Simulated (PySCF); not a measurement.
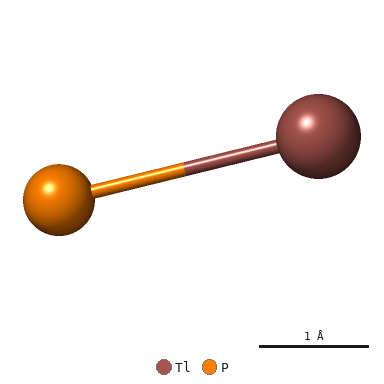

A diatomic species, drawn at its LDA/def2-SVPD (UKS) bond length. State: charge −1, doublet. Singly occupied orbitals: π↑. Program: PySCF 2.14.0; Tl def2-SVPD with ECP60, P def2-SVPD; scalar-relativistic core potentials.

Give the equilibrium distance, the harmonic wavenumber and the dissociation energy to ground-configuration atoms with CCSD(T)/def2-SVPD (ROHF); HF/def2-SVPD (ROHF); LDA/def2-SVPD (UKS); MP2/def2-SVPD (ROHF); PBE0/def2-SVPD (UKS); SCS-MP2/def2-SVPD (ROHF); r2SCAN/def2-SVPD (UKS).

The species is TlP(-).

```json
{"level": "CCSD(T)/def2-SVPD (ROHF)", "r_e (Å)": "2.559", "ω_e (cm⁻¹)": "285", "D_e (eV)": "3.42"}
{"level": "HF/def2-SVPD (ROHF)", "r_e (Å)": "2.508", "ω_e (cm⁻¹)": "324", "D_e (eV)": "2.12"}
{"level": "LDA/def2-SVPD (UKS)", "r_e (Å)": "2.501", "ω_e (cm⁻¹)": "306", "D_e (eV)": "4.43"}
{"level": "MP2/def2-SVPD (ROHF)", "r_e (Å)": "2.526", "ω_e (cm⁻¹)": "307", "D_e (eV)": "3.44"}
{"level": "PBE0/def2-SVPD (UKS)", "r_e (Å)": "2.515", "ω_e (cm⁻¹)": "307", "D_e (eV)": "3.45"}
{"level": "SCS-MP2/def2-SVPD (ROHF)", "r_e (Å)": "2.535", "ω_e (cm⁻¹)": "303", "D_e (eV)": "3.28"}
{"level": "r2SCAN/def2-SVPD (UKS)", "r_e (Å)": "2.527", "ω_e (cm⁻¹)": "299", "D_e (eV)": "3.51"}
```
